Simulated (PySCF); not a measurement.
**AgH (SMILES [AgH]): levels of theory compared**

Aim: a comparison of 6 runs (B3LYP/STO-3G, M06-2X/STO-3G, MP2/STO-3G, UMP2/STO-3G, CISD/STO-3G, CCSD(T)/STO-3G) of AgH. The job is set up through a Python script.

Program for the calculation: PySCF 2.14.0.

13 further runs of the same task are left out: 7 that didn't finish, 6 set aside as unsound or not needed.

## Step 1: Starting point

AgH: 2 atoms, total charge 0, spin state singlet. SMILES: `[AgH]`. The Ag1–H2 distance was set to 1.942 Å, away from the relaxed value.

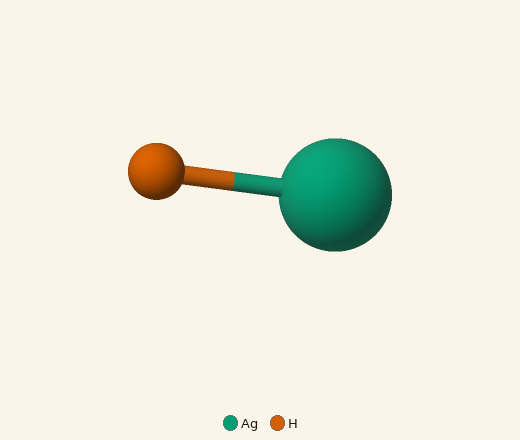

Viewed from a chosen angle; silver teal, hydrogen orange.

## Step 2: The energy at B3LYP/STO-3G (run 1)

Input file job.py:

```python
from pyscf import gto, dft

system = gto.M(
    atom='''
Ag     0.000000     0.000000    -0.611515
H      0.000000     0.000000     3.057766
''',
    max_memory=1860,
    basis='sto-3g',
    charge=0,
    verbose=3,
    unit='bohr',
)

mf = dft.RKS(system)
mf.xc = 'b3lyp'
mf.grids.level = 5
mf.conv_tol = 1e-10
mf.kernel()
if not mf.converged:
    mf = mf.newton().run(mf.mo_coeff, mf.mo_occ)

etot = mf.e_tot
print('Final energy', etot)
```

The run is started by

```sh
$ OMP_NUM_THREADS=1 python job.py
```

Log:

```text
converged SCF energy = -5148.96476507631
Final energy -5148.964765076312
```

Run time: 2.4 s. Hardware: 1 thread of Arm Neoverse V1, shared host; peak memory 0.21 GiB.

## Step 3: The energy at M06-2X/STO-3G (run 2)

Input file input.py:

```python
from pyscf import gto, dft

mol = gto.M(
    atom='''
Ag     0.000000     0.000000    -0.611515
H      0.000000     0.000000     3.057766
''',
    verbose=4,
    max_memory=1860,
    basis='sto-3g',
    unit='bohr',
)

ks = dft.RKS(mol)
ks.xc = 'm06-2x'
ks.conv_tol = 1e-10
ks.grids.level = 5
ks.kernel()
if not ks.converged:
    ks = ks.newton().run(ks.mo_coeff, ks.mo_occ)

etot = ks.e_tot
print('E(%s) = %.9f' % ('M06-2X', etot))
```

The run is started by

```sh
$ OMP_NUM_THREADS=1 python input.py
```

Log:

```text
PySCF version 2.14.0

[INPUT] num. atoms = 2
[INPUT] num. electrons = 48
[INPUT] charge = 0
[INPUT] spin (= nelec alpha-beta = 2S) = 0
[INPUT] symmetry False subgroup None
[INPUT] Mole.unit = bohr
[INPUT] Symbol           X                Y                Z      unit          X                Y                Z       unit  Magmom
[INPUT]  1 Ag     0.000000000000   0.000000000000  -0.323599802136 AA    0.000000000000   0.000000000000  -0.611515000000 Bohr   0.0
[INPUT]  2 H      0.000000000000   0.000000000000   1.618100083526 AA    0.000000000000   0.000000000000   3.057766000000 Bohr   0.0

nuclear repulsion = 12.8090489662689
number of shells = 12
number of NR pGTOs = 84
number of NR cGTOs = 28
basis = sto-3g
ecp = {}

[... 54 lines left out ...]
converged SCF energy = -5149.08436612697
E(M06-2X) = -5149.084366127
```

It took 2.9 s on 1 thread of Arm Neoverse V1, shared host; peak memory 0.21 GiB.

Runs 3 to 5 aren't shown in full; the table further down has their settings and results.

## Step 4: The energy at CCSD(T)/STO-3G (run 6)

Input file calc.py:

```python
from pyscf import gto, cc

system = gto.M(
    atom='Ag 0.000000 0.000000 -0.323600; H 0.000000 0.000000 1.618100',
    basis='sto-3g',
    verbose=3,
    spin=0,
    max_memory=1860,
)

mf = system.RHF()
mf.conv_tol = 1e-10
mf.kernel()
if not mf.converged:
    mf = mf.newton().run(mf.mo_coeff, mf.mo_occ)

mycc = cc.CCSD(mf, frozen=14)
mycc.kernel()
e_t = mycc.ccsd_t()
energy = mycc.e_tot + e_t
print(f'total energy: {energy:.8f} hartree')
```

The run is started by

```sh
$ OMP_NUM_THREADS=1 python calc.py
```

Log:

```text
converged SCF energy = -5147.00753286887
E(CCSD) = -5147.112813931064  E_corr = -0.1052810621968528
CCSD(T) correction = -0.00271919167332847
total energy: -5147.11553312 hartree
```

Wall time 0.97 s (1 thread of Arm Neoverse V1, shared host); peak memory 0.12 GiB.

## Step 5: The series

| run | level | integration grid | frozen core orbitals | energy (Eh) | dipole moment (D) of the reference | HOMO energy (eV) | LUMO energy (eV) | wall time |
| --- | --- | --- | --- | --- | --- | --- | --- | --- |
| 1 | B3LYP/STO-3G | 5 | – | -5148.964765 | 1.43 | -2.39 | -0.36 | 2.4 s |
| 2 | M06-2X/STO-3G | 5 | – | -5149.084366 | 1.71 | -4.67 | 1.09 | 2.9 s |
| 3 | MP2/STO-3G | – | 14 | -5147.053580 | 2.13 | -5.66 | 4.33 | 0.83 s |
| 4 | UMP2/STO-3G | – | 14 | -5147.098028 | 1.43 | -5.15 | 4.19 | 1 s |
| 5 | CISD/STO-3G | – | 14 | -5147.106584 | 2.13 | -5.66 | 4.33 | 0.72 s |
| 6 | CCSD(T)/STO-3G | – | 14 | -5147.115533 | 2.13 | -5.66 | 4.33 | 0.97 s |

## Step 6: Summary of results

| quantity | value |
| --- | --- |
| run 6: total energy | -5147.11553 Eh |
| run 6: dipole moment (Hartree–Fock density) | 2.13 D |
| run 6: HOMO energy (Hartree–Fock orbitals) | -5.66 eV |
| run 6: LUMO energy (Hartree–Fock orbitals) | 4.33 eV |
| run 6: HOMO–LUMO gap (Hartree–Fock orbitals) | 9.99 eV |
| run 6: correlation energy (14 core orbitals frozen) | -108.0 mEh |
| run 6: (T) correction | -2.72 mEh |
| run 6: T1 diagnostic | 0.018 |

In words: Totals of different functionals can't be ranked against each other. In runs 1, 2, 3, 4, 5, 6 the basis is minimal, so the values are rough. In runs 1, 2, 3, 4, 5, 6 relativity is left out where basis or elements ask for it. Spin contamination of the reference: run 4 ⟨S²⟩ = 1.00. Where it is this large, the reference is a mixture of spin states, and values that rest on it are in doubt. All runs together took 8.8 s, the longest 2.9 s.
